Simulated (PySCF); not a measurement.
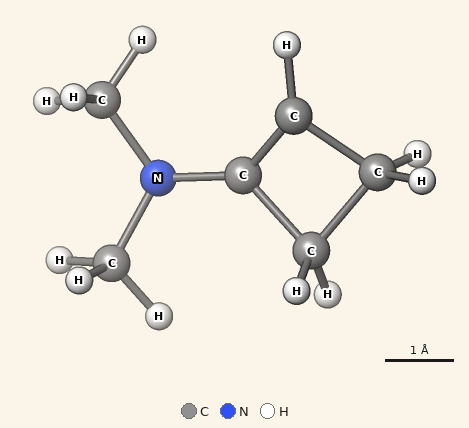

Figure 1. The structure (ball-and-stick view, seen at a tilt). Bond lengths as drawn: C–C 1.35 to 1.55 Å, C–H 1.08 to 1.10 Å and C–N 1.37 to 1.44 Å.

NMR shielding calculation, with input and output: C6H11N

- system: C6H11N
- method: GIAO PBE0/STO-3G NMR shielding, non-relativistic, gas phase (PySCF 2.14.0)

Some settings of this run were made unusual or wrong on purpose. The geometry comes from this level: GFN2-xTB, coordinate held.

Input
```
{"job": {"kind": "nmr", "xc": "PBE0", "basis": "STO-3G", "every": 1, "pop": false}, "charge": 0, "multiplicity": 1}
C     -1.694834    -0.386179     1.244576
N     -0.967367     0.260310     0.179859
C     -1.692063     0.435232    -1.055124
C      0.380554     0.045930     0.130375
C      1.296051    -0.622105     0.855720
C      2.440232     0.021988     0.107294
C      1.383408     0.318558    -0.983324
H     -1.122628    -0.293147     2.165514
H     -1.869095    -1.451888     1.046913
H     -2.658064     0.108761     1.371654
H     -2.619305     0.974801    -0.854355
H     -1.089400     1.018182    -1.747697
H     -1.944281    -0.524018    -1.528457
H      1.279826    -1.081795     1.828145
H      3.278230    -0.612467    -0.192295
H      2.822924     0.922563     0.582658
H      1.357096    -0.430718    -1.768283
H      1.405136     1.317561    -1.424499
```

The first line tells a small driver script what to run in PySCF; the rest is the geometry in Å.

Machine: 1 CPU thread, shared host.

Launch command:
```bash
OMP_NUM_THREADS=1 python <driver script> task.json out
```

Log
```
coarse grid: 14400 points
cycle   1  E = -286.0844399845  dE =  1.111e+00  |g| = 2.474e-01  |ddm| = 5.394e+00
cycle   2  E = -286.0804106504  dE =  4.029e-03  |g| = 2.885e-01  |ddm| = 7.407e-01
cycle   3  E = -286.1038225968  dE = -2.341e-02  |g| = 8.874e-02  |ddm| = 4.707e-01
cycle   4  E = -286.1062234643  dE = -2.401e-03  |g| = 1.655e-02  |ddm| = 1.403e-01
cycle   5  E = -286.1062953506  dE = -7.189e-05  |g| = 5.217e-03  |ddm| = 2.697e-02
cycle   6  E = -286.1063040033  dE = -8.653e-06  |g| = 2.760e-04  |ddm| = 7.642e-03
final grid: 137336 points
cycle   7  E = -286.0840358981  dE = -1.099e-05  |g| = 3.915e-03  |ddm| = 1.550e-02
cycle   8  E = -286.0840375268  dE = -1.629e-06  |g| = 3.305e-03  |ddm| = 1.019e-02
cycle   9  E = -286.0840406521  dE = -3.125e-06  |g| = 1.118e-03  |ddm| = 5.575e-03
cycle  10  E = -286.0840410413  dE = -3.892e-07  |g| = 9.881e-05  |ddm| = 1.602e-03
cycle  11  E = -286.0840410444  dE = -3.037e-09  |g| = 2.488e-05  |ddm| = 1.590e-04
cycle  12  E = -286.0840410445  dE = -1.635e-10  |g| = 6.997e-06  |ddm| = 3.482e-05
```

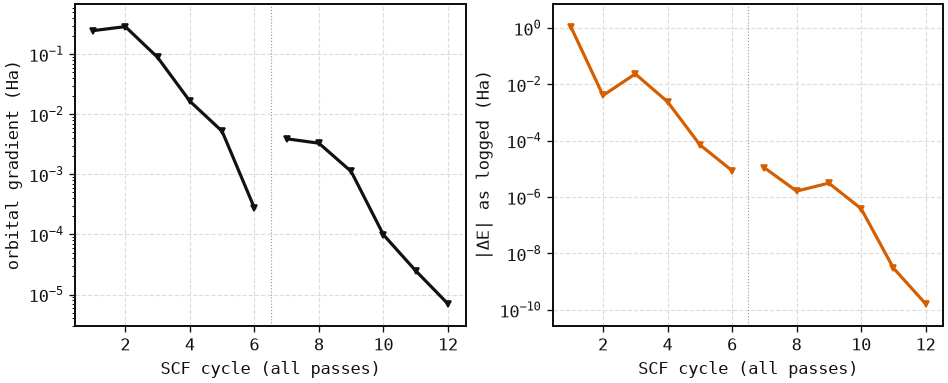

Figure 2. Convergence of the self-consistent field: orbital gradient and size of the energy change against the SCF cycle. The dotted line marks the change from a coarse to the final integration grid. The first 6 cycles use a coarse grid, the final grid takes over at cycle 7, and the field converges after 12 cycles in all.

```
converged SCF energy = -286.0840410445

GIAO shielding tensors (ppm)
atom      isotropic    diamagn.    paramagn.     s11        s22        s33       span
  0 C      198.905     245.176     -46.271    179.550    186.047    231.118     51.567
  1 N      270.112     311.465     -41.353    231.983    264.205    314.149     82.166
  2 C      197.815     245.301     -47.486    179.518    182.851    231.075     51.557
  3 C      117.562     255.701    -138.139     47.376    127.911    177.399    130.022
  4 C      145.857     259.704    -113.848     87.084    151.300    199.186    112.101
  5 C      206.467     251.798     -45.331    193.759    210.138    215.504     21.744
  6 C      201.762     250.231     -48.468    187.871    199.279    218.137     30.265
  7 H       30.611      31.636      -1.024     24.805     29.527     37.501     12.697
  8 H       31.163      31.090       0.074     26.987     28.049     38.454     11.467
  9 H       31.209      30.337       0.871     25.864     28.542     39.219     13.356
 10 H       31.174      30.424       0.749     25.875     28.410     39.235     13.360
 11 H       30.902      31.899      -0.997     24.652     30.894     37.159     12.507
 12 H       31.231      31.101       0.130     27.209     27.797     38.686     11.477
 13 H       29.171      33.814      -4.642     25.629     27.651     34.234      8.605
 14 H       31.629      30.434       1.194     26.778     28.047     40.061     13.284
 15 H       31.505      31.479       0.026     26.881     28.941     38.694     11.813
 16 H       31.094      32.998      -1.904     27.224     28.960     37.098      9.874
 17 H       31.279      32.408      -1.130     25.823     29.446     38.568     12.745
```

Outcome

```json
{"quantity": "outcome", "value": "converged"}
{"quantity": "total energy", "value": "−286.084041 hartree"}
{"quantity": "HOMO", "value": "−3.02 eV"}
{"quantity": "LUMO", "value": "4.56 eV"}
{"quantity": "dipole moment", "value": "1.69 D"}
{"quantity": "isotropic shielding, C", "value": "117.6 to 206.5 ppm"}
{"quantity": "isotropic shielding, N", "value": "270.1 ppm"}
{"quantity": "isotropic shielding, H", "value": "29.2 to 31.6 ppm"}
{"quantity": "wall time", "value": "2.5 s"}
{"quantity": "peak memory", "value": "0.41 GiB"}
```

Diagnosis

Some settings of this run were drawn to be unusual or wrong. It converged; results that depend on the unusual settings are not reference values.

Hardware: one thread of AMD EPYC 9R45. The machine was shared with other jobs.
